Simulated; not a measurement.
## AgB (built on the sites of a database entry of InAg), mode at q = (-0.5, -0.5, -0.5) of 141.7i cm⁻¹, pattern of space group no. 166: energy from the parent against largest atomic shift, fitted and tested on a withheld row

System: AgB (built on the sites of a database entry of InAg), mode at q = (-0.5, -0.5, -0.5) of 141.7i cm⁻¹, pattern of space group no. 166, 2 B and 2 Ag in the cell. Cell as run: a = 4.046, b = 4.046, c = 4.046 Å, angles 90.0, 60.0, 60.0°, 4 atoms. From the study “AgB (built on the sites of a database entry of InAg): a soft mode frozen in”.

Method: DFT PBEsol, scalar-relativistic, plane waves, PAW. Settings shared by all rows: cutoff 420 eV, Methfessel-Paxton occupations, smearing width 0.2 eV. Each path keeps the symmetry of its pattern, so a lower phase may lie along a pattern not tried. The starting cell was built on a prototype and not taken from a measurement, so the phase need not exist.

The table, with one value held back:

```csv
largest atomic shift (Å),energy from the parent (meV/atom)
0,0.00
0.04,-0.48
0.08,-1.59
0.14,?
0.22,-1.90
0.32,11.41
```

Q: Fit the rows given and predict the energy from the parent at largest atomic shift = 0.14 Å.

**Law.** Measured from the parent, where it is zero, the energy is expanded in even powers of the amplitude, as for a mode whose two signs are alike. In symbols, E = c2 u² + c4 u⁴ + c6 u⁶, with energy from the parent in meV/atom.

**Fit.** Least squares on 4 rows gives c2 = -289.246, c4 = 6287.69 and c6 = -23192.1.

```csv
largest atomic shift (Å),computed,fit,computed − fit
0.04,-0.48,-0.447,-0.033
0.08,-1.59,-1.600,0.010
0.22,-1.90,-1.900,0.000
0.32,11.41,11.410,0.000
```

The quadratic term is negative, so the parent is unstable along this mode; the fit's minimum lies at u = 0.164 Å, 3.68 meV/atom down.

**Prediction.** At largest atomic shift = 0.14 Å the law predicts -3.428 meV/atom. The computed value is -2.98 meV/atom, 0.448 above the prediction (13.1 % of it). The row lies between fitted rows, so this is an interpolation.

So the prediction fails: the law follows the fitted rows but not this one.

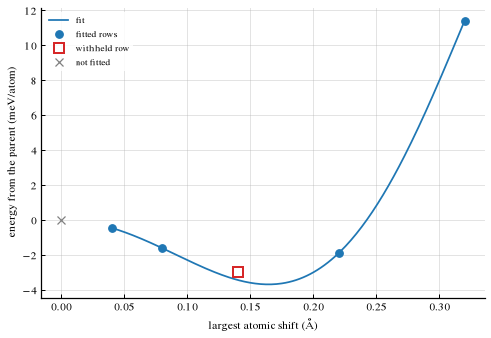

The rows, the fitted law and the withheld row.

Wall times in the study that this comes from, which may hold more runs than are used here (PBEsol, AgB, cutoff 420 eV), all on 4 threads of Arm Neoverse N1, shared host:

| run | atoms | k-mesh | q-mesh | runs | wall time |
| --- | --- | --- | --- | --- | --- |
| SCF | 2 | 6×6×6 | – | 1 | 0.63 s |
| cell relaxation | 2 | 6×6×6 | – | 1 | 2.9 s |
| cell relaxation | 2 | 14×14×14 | – | 1 | 5.2 s |
| cell relaxation | 2 | 16×16×16 | – | 1 | 5.8 s |
| DFPT phonons | 2 | 16×16×16 | – | 1 | 16 s |
| DFPT phonons | 2 | 16×16×16 | 4×4×4 | 3 | 8.5 to 8.8 min each |
| SCF | 2 | 16×16×16 | – | 2 | 1.4 s each |
| SCF | 4 | 14×14×14 | – | 15 | 2.8 to 9.5 s each |
| cell relaxation | 4 | 14×14×14 | – | 2 | 15 to 60 s each |
| DFPT phonons | 4 | 14×14×14 | – | 1 | 2.8 min |

[Logs are printed without paths, hosts, clocks, repeated set-up lines and the standing remarks that a program may print on its own settings, such as how far it seeks lower states.]

[Hosts, paths, dates, database ids (printed as entryN), source tags and the programs' standing remarks are cut or masked in the printed files.]
